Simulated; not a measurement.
## Cl-SnSn-Cl chair monolayer in a perpendicular field

Wanted: the out-of-plane response of the Cl-SnSn-Cl chair monolayer. A positive field points along +c.

Program: an electronic-structure code. Level of theory: plane-wave DFT, PBE-D4, built-in PAW, in the first sound run; inputs show where later runs differ. Results are calculated unless marked as measured.

## (1) Set-up

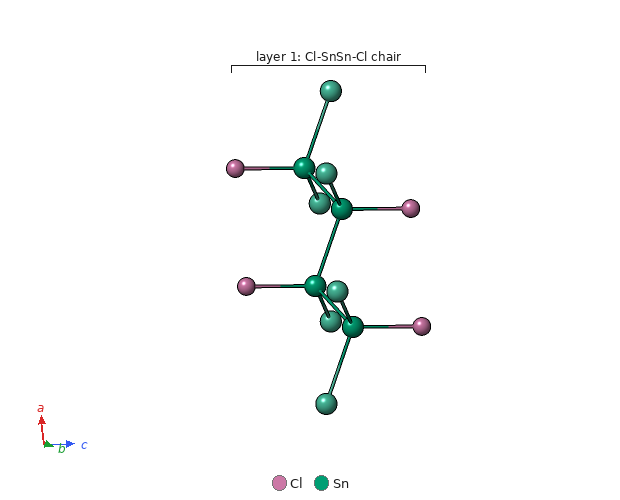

The starting structure, seen from the side, with the c axis across the page (chlorine pink, tin teal). 2×1×1 cells are drawn. Some periodic images of atoms are drawn too.

The cell holds 4 atoms: 2 Cl and 2 Sn. Cell: a = 4.587 Å, b = 4.587 Å, c = 42.447 Å, α = 90.0°, β = 90.0°, γ = 120.0°. Vacuum lies along c.

## (2) Relaxing the slab

The starting cell is a guess, so the in-plane lattice and the atoms are relaxed first, with the slab cut off from its images along the normal.

Contents of input.yaml:

```yaml
crystal:
  lattice:
    - [4.587, 0.0, 0.0]
    - [-2.2935, 3.9724585272, 0.0]
    - [0.0, 0.0, 42.4466666658]
  atoms:
    - { symbol: Cl, position: [0.6666666667, 0.3333333333, 0.4323072091] }
    - { symbol: Sn, position: [0.6666666667, 0.3333333333, 0.4890843411] }
    - { symbol: Sn, position: [0.3333333333, 0.6666666667, 0.5109156589] }
    - { symbol: Cl, position: [0.3333333333, 0.6666666667, 0.5676927909] }
  periodic: [true, true, false]
kpoints:
  mp_grid: { grid: [12, 12, 1] }
hamiltonian:
  xc: pbe
  dispersion: d4
scf:
  occupations: { method: fermi_dirac, width: 0.05 }
  convergence: { dr2_threshold: 1.0e-09 }
relax:
  f_tol: 0.004
  max_steps: 90
  cell: {}
output:
  write_potential: true
  write_density: true
  volumetric_format: npy
```

The run is started by

```sh
dft run input.yaml --threads 2 --pin off --max-ram 3072MiB --backend cpu --events-out ev --progress --plain --runs-dir out
```

Numbers of over 12 decimals in the logs are rounded to 6 here.

Log:

```text
Warning: relax.cell: scf.convergence.dr2_threshold = 1e-9 eV is looser than the 1.61317960664e-10 eV advised for a relaxation that steers and ends on the stress (1e-10 eV for each atom of the cell: 4, times the square of relax.cell.stress_2d_tol = 0.05 N/m over 15.7 Å (the atoms' height at the walk's start and 5 Å past either face), 3.175e-2 GPa, over a crystal's default 0.05). What an SCF threshold leaves in a stress goes as its square root, and in the free energy as the threshold itself, and one threshold admits the most on a small cell: [figures from the program's tests cut] Set scf.convergence.dr2_threshold to 1.61317960664e-10 eV or tighter. [rest of the remark cut]
Engine: dft, x86_64-unknown-linux-gnu
Pseudopotentials: kind: paw
Pseudopotential: Cl, paw, valence charge 7, recommended cutoff 420 eV (normal), Cl.paw
Pseudopotential: Sn, paw, valence charge 14, recommended cutoff 420 eV (normal), Sn.paw
Functional definition: PBE
  parameter kappa = 0.804
  parameter beta = 0.066725
  exchange = pbe_x(kappa = kappa, mu = beta*pi^2/3)
  correlation = pbe_c(beta = beta)
Crystal: 4 atoms, lattice volume = 773.449 Å³
Basis set: ecut = 420 eV, 15255 PW (Γ), exchange–correlation on 64×64×576 points (8 copies of the dense FFT grid, shifted against one another)
Bands: 26, of which v1, the nominal top of the filled ones, is band 21 counted from 1 (20 counted from 0)
Symmetry: 12 space group operations
Space group: P-3m1 (ITA 164), of the structure as read, at distance tolerance 9.2e-5 Å
k-points: 19 of 144
Non-local potential: Cl, projectors of the file, l = 0: 2, l = 1: 2, l = 2: 2
Non-local potential: Sn, projectors of the file, l = 0: 2, l = 1: 2, l = 2: 2, l = 3: 2
PAW form: soft (Blöchl's): semilocal exchange-correlation on the pseudo side does not see the compensation charge
PAW one-centre angular grid: Cl, 110 points (default); XC on 64 Gauss nodes
PAW one-centre angular grid: Sn, 590 points (default); XC on 64 Gauss nodes
Initial density: superposition of atomic densities (neutral atoms: chi_scale 0, normalization atom), corrected by the library's trained network
Initial wavefunctions: pseudopotential atomic-orbital guess
Functional: x = pbe(κ = 0.804, μ = 0.219515), c = pbe(β = 0.066725)
SCF iter   1: F=—  HF=-14210.227670 eV  |F-HF|=—  |Δ(HF+E_count)|=         —  Δρ=1.90e-3  dr2=1.53e-1  ethr=1.77e-3  ⟨swp⟩=16.7  Hψ=4167  notcnv=0
preconditioner: auto → Resta (q_TF=auto, 1.679 Å⁻¹)  ε∞=1.6  [insulator: Δε(μ)=0.225 eV  Ē_g=7.082 eV  σ=0.050 eV  W_gap=0.79  n_scr=64 (ndim 8)  ℏωp=5.7 eV  f_vac=0.791  D(μ)=0.08/eV (n_scr^D=0)  ε∞_Penn≈1.6  vacuum switching on, ρ_ref=3.6e-3 e/Å³]
SCF iter   2: F=—  HF=-14210.199824 eV  |F-HF|=—  |Δ(HF+E_count)|=   2.78e-2  Δρ=1.33e-3  dr2=2.89e-2  ethr=3.65e-4  ⟨swp⟩=4.3  Hψ=1035  notcnv=0  defer=8
preconditioner: auto → LDOS  [insulator: Δε(μ)=0.184 eV  Ē_g=7.271 eV  σ=0.050 eV  W_gap=0.70  n_scr=64 (ndim 8)  ℏωp=5.7 eV  f_vac=0.791  D(μ)=0.10/eV (n_scr^D=2)  ε∞_Penn≈1.6  β→1.0]
SCF iter   3: F=—  HF=-14210.193074 eV  |F-HF|=—  |Δ(HF+E_count)|=   6.75e-3  Δρ=2.02e-4  dr2=3.25e-4  ethr=6.88e-5  ⟨swp⟩=2.9  Hψ=797  notcnv=0  defer=8
SCF iter   4: F=—  HF=-14210.193142 eV  |F-HF|=—  |Δ(HF+E_count)|=   6.81e-5  Δρ=5.45e-5  dr2=2.77e-5  ethr=7.74e-7  ⟨swp⟩=3.6  Hψ=1117  notcnv=0  defer=8
SCF iter   5: F=—  HF=-14210.193172 eV  |F-HF|=—  |Δ(HF+E_count)|=   3.02e-5  Δρ=2.04e-5  dr2=4.49e-6  ethr=6.59e-8  ⟨swp⟩=3.0  Hψ=1016  notcnv=0  defer=8
SCF iter   6: F=—  HF=-14210.193169 eV  |F-HF|=—  |Δ(HF+E_count)|=   2.96e-6  Δρ=5.19e-6  dr2=1.80e-7  ethr=1.07e-8  ⟨swp⟩=3.2  Hψ=1076  notcnv=0  defer=8
SCF iter   7: F=—  HF=-14210.193304 eV  |F-HF|=—  |Δ(HF+E_count)|=   1.35e-4  Δρ=1.07e-6  dr2=8.80e-9  ethr=4.29e-10  ⟨swp⟩=3.1  Hψ=1068  notcnv=0  defer=8
SCF iter   8: F=-14210.193304 eV  HF=-14210.193304 eV  |F-HF|=3.81e-9  |Δ(HF+E_count)|=   3.62e-8  Δρ=2.85e-7  dr2=4.82e-10  ethr=2.38e-12  ⟨swp⟩=12.8  Hψ=4083  notcnv=0
SCF 1 converged in 8 iterations: F = -14210.193304 eV  dr2 = 4.82e-10
  greatest PAW one-centre occupation: 0.991 electrons in one spin orbital (limit 2), on the Sn atom at site 2 (counted from 0), in its partial waves of l = 2
relax step   1: F+E_penalty+E_count = -14210.19330444 eV  Δ(F+E_penalty+E_count) = +0.000e0 eV  max|allowed force component| = 6.718e-1 eV/Å  Δτ_max = 0.0000 Å  P = +1.613 N/m  Ω = 773.449 Å³  fix = [c, alpha, beta]  reactions: c +0.000 N/m  (8 SCF iters, accepted)
Crystal: 4 atoms, lattice volume = 797.596 Å³
Basis set: ecut = 420 eV, 15627 PW (Γ), exchange–correlation on 64×64×576 points (8 copies of the dense FFT grid, shifted against one another)
Initial density: handed on by an earlier stage of this run
Initial wavefunctions: those handed on with the density
iter 1 solved again at ethr=3.37e-4 eV; its pass at ethr=3.10e-3 eV (dr2=1.41e-1 eV) is discarded
SCF iter   1: F=—  HF=-14210.304761 eV  |F-HF|=—  |Δ(HF+E_count)|=         —  Δρ=4.82e-3  dr2=1.47e-1  ethr=3.37e-4  ⟨swp⟩=2.1  Hψ=3957  notcnv=0
preconditioner: auto → LDOS  [insulator: Δε(μ)=0.871 eV  Ē_g=7.484 eV  σ=0.050 eV  W_gap=0.62  n_scr=76 (ndim 8)  ℏωp=5.6 eV  f_vac=0.804  D(μ)=0.21/eV (n_scr^D=2)  ε∞_Penn≈1.6  β→1.0]
SCF iter   2: F=—  HF=-14210.337387 eV  |F-HF|=—  |Δ(HF+E_count)|=   3.26e-2  Δρ=3.48e-3  dr2=2.15e-1  ethr=3.37e-4  ⟨swp⟩=4.8  Hψ=1099  notcnv=0
SCF iter   3: F=—  HF=-14210.272536 eV  |F-HF|=—  |Δ(HF+E_count)|=   6.49e-2  Δρ=7.37e-4  dr2=6.93e-3  ethr=3.37e-4  ⟨swp⟩=4.3  Hψ=1027  notcnv=0  defer=1
SCF iter   4: F=—  HF=-14210.271110 eV  |F-HF|=—  |Δ(HF+E_count)|=   1.43e-3  Δρ=2.16e-4  dr2=5.74e-4  ethr=1.65e-5  ⟨swp⟩=3.0  Hψ=965  notcnv=0  defer=3
SCF iter   5: F=—  HF=-14210.270955 eV  |F-HF|=—  |Δ(HF+E_count)|=   1.55e-4  Δρ=3.30e-5  dr2=4.57e-6  ethr=1.37e-6  ⟨swp⟩=2.7  Hψ=803  notcnv=0  defer=3
SCF iter   6: F=—  HF=-14210.270936 eV  |F-HF|=—  |Δ(HF+E_count)|=   1.90e-5  Δρ=9.52e-6  dr2=5.13e-7  ethr=1.09e-8  ⟨swp⟩=3.5  Hψ=1127  notcnv=0  defer=3
SCF iter   7: F=—  HF=-14210.271079 eV  |F-HF|=—  |Δ(HF+E_count)|=   1.43e-4  Δρ=3.12e-6  dr2=4.22e-8  ethr=1.22e-9  ⟨swp⟩=3.0  Hψ=992  notcnv=0  defer=3
SCF iter   8: F=—  HF=-14210.271079 eV  |F-HF|=—  |Δ(HF+E_count)|=   8.68e-8  Δρ=4.03e-7  dr2=1.07e-9  ethr=1.00e-10  ⟨swp⟩=3.1  Hψ=1044  notcnv=0  defer=3
SCF iter   9: F=-14210.271080 eV  HF=-14210.271080 eV  |F-HF|=3.73e-9  |Δ(HF+E_count)|=   1.61e-8  Δρ=1.01e-7  dr2=4.59e-11  ethr=2.38e-12  ⟨swp⟩=12.2  Hψ=3965  notcnv=0
SCF 2 converged in 9 iterations: F = -14210.271080 eV  dr2 = 4.59e-11
[...]
SCF iter   2: F=—  HF=-14210.337464 eV  |F-HF|=—  |Δ(HF+E_count)|=   3.16e-3  Δρ=9.42e-4  dr2=1.65e-2  ethr=2.74e-5  ⟨swp⟩=3.5  Hψ=1153  notcnv=0
SCF iter   3: F=—  HF=-14210.332736 eV  |F-HF|=—  |Δ(HF+E_count)|=   4.73e-3  Δρ=2.30e-4  dr2=8.15e-4  ethr=2.74e-5  ⟨swp⟩=2.7  Hψ=837  notcnv=0
SCF iter   4: F=—  HF=-14210.332601 eV  |F-HF|=—  |Δ(HF+E_count)|=   1.34e-4  Δρ=5.08e-5  dr2=2.74e-5  ethr=1.94e-6  ⟨swp⟩=3.0  Hψ=834  notcnv=0
SCF iter   5: F=—  HF=-14210.332579 eV  |F-HF|=—  |Δ(HF+E_count)|=   2.29e-5  Δρ=1.04e-5  dr2=8.04e-7  ethr=6.51e-8  ⟨swp⟩=3.1  Hψ=1029  notcnv=0
SCF iter   6: F=—  HF=-14210.332720 eV  |F-HF|=—  |Δ(HF+E_count)|=   1.42e-4  Δρ=3.39e-6  dr2=6.87e-8  ethr=1.91e-9  ⟨swp⟩=2.8  Hψ=1023  notcnv=0
SCF iter   7: F=—  HF=-14210.332721 eV  |F-HF|=—  |Δ(HF+E_count)|=   3.77e-7  Δρ=9.10e-7  dr2=4.47e-9  ethr=1.64e-10  ⟨swp⟩=3.3  Hψ=1091  notcnv=0
SCF iter   8: F=-14210.332721 eV  HF=-14210.332721 eV  |F-HF|=3.87e-9  |Δ(HF+E_count)|=   5.86e-8  Δρ=1.26e-7  dr2=1.22e-10  ethr=2.38e-12  ⟨swp⟩=12.4  Hψ=3910  notcnv=0
SCF 3 converged in 8 iterations: F = -14210.332721 eV  dr2 = 1.22e-10
relax step   3: F+E_penalty+E_count = -14210.33272061 eV  Δ(F+E_penalty+E_count) = -6.164e-2 eV  max|allowed force component| = 1.158e-1 eV/Å  Δτ_max = 0.0476 Å  P = +0.965 N/m  Ω = 816.711 Å³  energy of the carried Pulay correction = -9.172e-4 eV  fix = [c, alpha, beta]  reactions: c +0.000 N/m  (8 SCF iters, accepted)
[...]
relax step   4: F+E_penalty+E_count = -14210.35839975 eV  Δ(F+E_penalty+E_count) = -2.568e-2 eV  max|allowed force component| = 1.141e-1 eV/Å  Δτ_max = 0.0043 Å  P = +0.282 N/m  Ω = 845.002 Å³  energy of the carried Pulay correction = -1.491e-3 eV  fix = [c, alpha, beta]  reactions: c +0.000 N/m  (8 SCF iters, accepted)
[...]
relax step   5: F+E_penalty+E_count = -14210.36352821 eV  Δ(F+E_penalty+E_count) = -5.128e-3 eV  max|allowed force component| = 3.040e-3 eV/Å  Δτ_max = 0.0224 Å  P = +0.041 N/m  Ω = 862.001 Å³  energy of the carried Pulay correction = -1.826e-3 eV  fix = [c, alpha, beta]  reactions: c +0.000 N/m  (7 SCF iters, accepted)
[...]
relax step   6: F+E_penalty+E_count = -14210.36585196 eV  Δ(F+E_penalty+E_count) = -2.324e-3 eV  max|allowed force component| = 4.409e-3 eV/Å  Δτ_max = 0.0000 Å  P = +0.047 N/m  Ω = 862.001 Å³  fix = [c, alpha, beta]  reactions: c +0.000 N/m  stress off target by 4.71e-2 N/m on what of the cell is left free  SCF on the basis re-selected at this cell (its energy is not comparable with the rows above)  (5 SCF iters)
[...]
relax step   7: F+E_penalty+E_count = -14210.36585497 eV  Δ(F+E_penalty+E_count) = -3.005e-6 eV  max|allowed force component| = 7.651e-5 eV/Å  Δτ_max = 0.0008 Å  P = +0.043 N/m  Ω = 862.001 Å³  fix = [c, alpha, beta]  reactions: c +0.000 N/m  (5 SCF iters, accepted)
iter 1 solved again at ethr=9.93e-7 eV; its pass at ethr=3.10e-3 eV (dr2=4.17e-4 eV) is discarded
SCF iter   1: F=—  HF=-14210.365869 eV  |F-HF|=—  |Δ(HF+E_count)|=         —  Δρ=9.29e-7  dr2=4.74e-9  ethr=9.93e-7  ⟨swp⟩=5.2  Hψ=5711  notcnv=0
eigensolver tolerance schedule: the retry pair's looser diagonalisation over-reported the residual by 87910.19 of it (diagonalisation noise at an unbounded share of the residual, at the tolerance the schedule requests for it); recorded, not acted on — ethr = c·dr2/N_el stays at c = 1.0e-1
SCF iter   2: F=—  HF=-14210.365855 eV  |F-HF|=—  |Δ(HF+E_count)|=   1.44e-5  Δρ=1.24e-6  dr2=1.71e-8  ethr=1.13e-11  ⟨swp⟩=7.1  Hψ=2326  notcnv=0
SCF iter   3: F=—  HF=-14210.365855 eV  |F-HF|=—  |Δ(HF+E_count)|=   2.97e-9  Δρ=5.57e-7  dr2=1.01e-9  ethr=1.13e-11  ⟨swp⟩=3.0  Hψ=991  notcnv=0
SCF iter   4: F=-14210.365855 eV  HF=-14210.365855 eV  |F-HF|=8.19e-11  |Δ(HF+E_count)|=  6.82e-10  Δρ=3.87e-7  dr2=6.97e-10  ethr=2.38e-12  ⟨swp⟩=17.3  Hψ=4212  notcnv=0
SCF 8 converged in 4 iterations: F = -14210.365855 eV  dr2 = 6.97e-10
relax step   8: F+E_penalty+E_count = -14210.36585497 eV  Δ(F+E_penalty+E_count) = +1.037e-10 eV  max|allowed force component| = 7.663e-5 eV/Å  Δτ_max = 0.0000 Å  P = +0.043 N/m  Ω = 862.001 Å³  fix = [c, alpha, beta]  reactions: c +0.000 N/m  stress off target by 4.32e-2 N/m on what of the cell is left free  SCF on the basis re-selected at this cell (its energy is not comparable with the rows above)  (4 SCF iters)
basis re-selected at this cell: Δ(F+E_penalty+E_count) = +1.037e-10 eV, ΔP = -0.000 N/m vs the last step (what re-selecting the basis moved, of the pressure what is left beyond the Pulay correction that the steps carried, after the strain that the cell walked since its last selection, with what the two solves' SCF thresholds leave and, on support functions, any second-order correction that the steps lacked; it is no  [...]
WARN: The output density's exchange-correlation potential varies sharply where the density is thin. Do not read a vacuum level from v_tot or v_xc, or from such a field of the output density. On a cell that repeats whose density bears no net charge and no dipole along the vacuum's axis use v_es (v_loc + v_h of the components); under efield.dipole_correction with no amplitude use v_es + v_field, which holds any externa [...]
SCF converged after 4 iterations
Free energy (F): -14210.365855 eV
Harris-Foulkes:  -14210.365855 eV  (|F-HF|=8.19e-11)
Internal energy: -14210.363863 eV  (E = F + TS)
E sigma→0 (E₀):  -14210.364859 eV
Entropy (-TS):   -0.001992 eV (-0.498 meV/atom)
Fermi energy:    -6.357752 eV
--- Per-component energies (eV) ---
  E_band       = -812.905205
  E_kinetic    = 693.352063
  E_local      = -71820.029046  (includes V_loc(G=0)·N_el)
  E_nonlocal   = -6.703390
  E_hartree    = 35730.813148
  E_xc         = -976.497082
  E_vxc        = -432.361820  (∫ρ·V_xc dr)
  E_paw        = -9594.006485  (= ΣΔE_a)
  E_vpaw       = -708.787616  (= ΣTr[D̂ρ^β])
  E_aug_tail   = 0.000180  (compensation charges beyond the density's cutoff)
  E_ewald      = 31763.303084
  E_disp       = -0.596337  (pairwise vdW)
  E_smearing   = -0.001992  (= −TS)
  E_closure    = 0.000000  (closes the sum)
  Σ components = -14210.365855   (vs F -14210.365855, Δ=0.00e0)
--- Forces (eV/Å), atoms counted from 1 ---
  atom   1  Cl     0.00000000     0.00000000     0.00007663
  atom   2  Sn     0.00000000     0.00000000     0.00006233
  atom   3  Sn     0.00000000    -0.00000000    -0.00006233
  atom   4  Cl     0.00000000    -0.00000000    -0.00007663
  max |Σ_I F_I| component: 1.91e-17 eV/Å
--- 2D stress c σ (N/m, compression-positive) ---
        0.043239       0.000000      -0.000000
       -0.000000       0.043239      -0.000000
       -0.000000      -0.000000       0.000000
  P = ½ c Tr σ = 0.0432 N/m
--- Band table (eV; the first three rows and the last of 19) ---
  k-point 0: bands = [... 17 lower, -8.5303, -8.5303, -6.8169, -6.4043, -6.4043, -4.5135, -3.1349, -3.1349, ... 1 higher]
  k-point 1: bands = [... 17 lower, -8.5434, -8.5328, -7.3782, -6.4884, -5.7734, -4.4645, -3.1576, -2.9385, ... 1 higher]
  k-point 2: bands = [... 17 lower, -8.5782, -8.5409, -7.8845, -6.6817, -5.1702, -4.3252, -2.9987, -2.4194, ... 1 higher]
  k-point 18: bands = [... 17 lower, -8.7463, -8.5170, -8.5170, -7.7708, -2.9860, -2.9860, -2.0042, -2.0042, ... 1 higher]
  the weakly bound empty levels are not read free of the cell's end (no_gap_told)
--- Relaxed structure (6 steps of the walk, 6 accepted, 2 SCFs on fresh bases) ---
  F+E_penalty+E_count = -14210.36585497 eV   max|allowed force component| = 7.663e-5 eV/Å   (the final SCF, on the basis selected at the relaxed cell)
  cell:  # Å, volume = 862.0014 Å³
    - [4.842469, 0.0, 0]
    - [-2.421235, 4.193701, 0]
    - [0, 0, 42.4466666658]
  atoms:
    - { symbol: Cl, position: [0.666667, 0.333333, 0.436071] }
    - { symbol: Sn, position: [0.666667, 0.333333, 0.491904] }
    - { symbol: Sn, position: [0.333333, 0.666667, 0.508096] }
    - { symbol: Cl, position: [0.333333, 0.666667, 0.563929] }
```

Run time: 1.7 min. Hardware: 2 threads of AMD EPYC 7B13 (Zen 3), shared host; peak memory 1.1 GiB.

The steps of the relaxation:

```tsv
step	energy less that of the first step (eV)	largest force component (eV/Å)	volume (Å³)
1	0.0000	0.6718	773.45
2	-0.0778	0.3076	797.60
3	-0.1394	0.1158	816.71
4	-0.1651	0.1141	845.00
5	-0.1702	0.0030	862.00
6*	-0.1725	0.0044	862.00
7	-0.1726	0.0001	862.00
8*	-0.1726	0.0001	862.00
```

Relaxation steps marked * repeat the geometry before them on a plane-wave basis chosen anew for their cell, so energy and pressure can jump there.

Forces are held to the 12 operations that the run works with; a distortion that breaks them can't arise in this run.

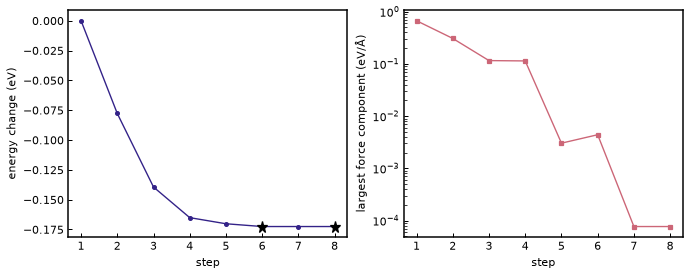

Energy and largest force along the relaxation. Stars mark steps on a basis chosen anew.

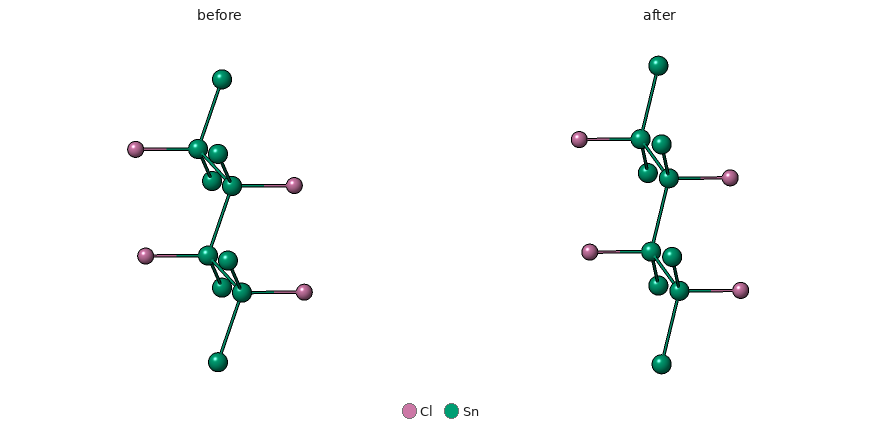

The structure before and after the relaxation, drawn at the same scale.

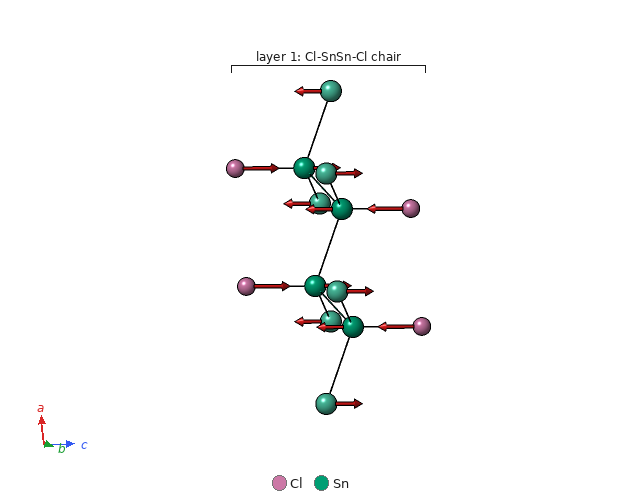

Displacements in the relaxation, exaggerated, measured against the changing cell; the longest in the cell stands for 0.16 Å. 2×1×1 cells are drawn. Some periodic images of atoms are drawn too.

```tsv
cell as run	before	after	change
a (Å)	4.587	4.842	+5.6 %
b (Å)	4.587	4.842	+5.6 %
```

The atoms that moved most (Å, along periodic axes as changes of fractional coordinates times the final cell, across vacuum about the mean position):

```tsv
atom	dx	dy	dz	length
Cl1	0.000	0.000	0.160	0.160
Cl4	0.000	0.000	-0.160	0.160
Sn3	0.000	0.000	-0.120	0.120
Sn2	0.000	0.000	0.120	0.120
```

Final coordinates:

```cif
data_structure
_symmetry_space_group_name_H-M 'P 1'
_symmetry_Int_Tables_number 1
_cell_length_a 4.8425
_cell_length_b 4.8425
_cell_length_c 42.4467
_cell_angle_alpha 90.000
_cell_angle_beta 90.000
_cell_angle_gamma 120.000
_cell_volume 862.00
loop_
_atom_site_label
_atom_site_type_symbol
_atom_site_fract_x
_atom_site_fract_y
_atom_site_fract_z
_atom_site_occupancy
Cl1 Cl 0.66667 0.33333 0.43607 1
Sn2 Sn 0.66667 0.33333 0.49190 1
Sn3 Sn 0.33333 0.66667 0.50810 1
Cl4 Cl 0.33333 0.66667 0.56393 1
```

This step gave:

```yaml
energy_at_zero_smearing: -14210.3649 eV
```

The lattice constant a goes from 4.587 to 4.842 Å.

[end of part 1 of 3]

[Logs are printed without paths, hosts, clocks, repeated set-up lines and the standing remarks that a program may print on its own settings, such as how far it seeks lower states.]

[Hosts, paths, dates, database ids (printed as entryN), source tags and the programs' standing remarks are cut or masked in the printed files.]

[Maps of the electrostatic potential energy from the program leave out the sawtooth potential of an applied field or a dipole correction, so their vacuum need not be flat; planar profiles and work functions include it.]
